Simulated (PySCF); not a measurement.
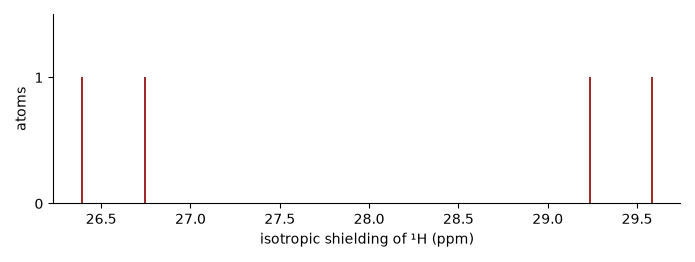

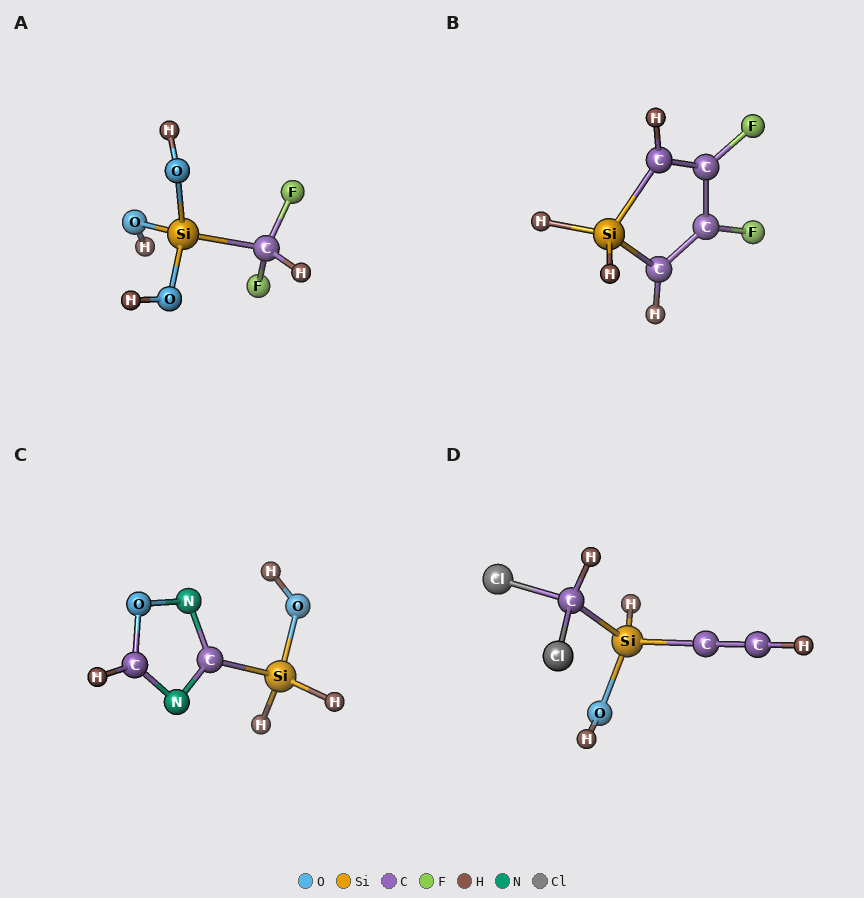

The sticks are computed shieldings of one of the molecules, for one fixed geometry (PBE0-D3(BJ)/def2-SVP) without averaging over rotations. Low shielding means a high chemical shift. Method: GIAO PBE0/def2-SVP NMR shielding, non-relativistic, gas phase (PySCF 2.14.0).

Question: Which molecule gives this pattern?

Answer: D, `C#C[Si@@H](O)C(Cl)Cl`. Its 4 H atoms give lines at 26.39, 26.74, 29.23, 29.58 ppm.

Timing: 4 timed runs behind this (PBE0/def2-SVP NMR shielding; inputs of 11 atoms) needed 10 to 15 s of wall time each, on one thread of Arm Neoverse V1 or Arm Neoverse V2. The hosts were shared, so the times are rough.
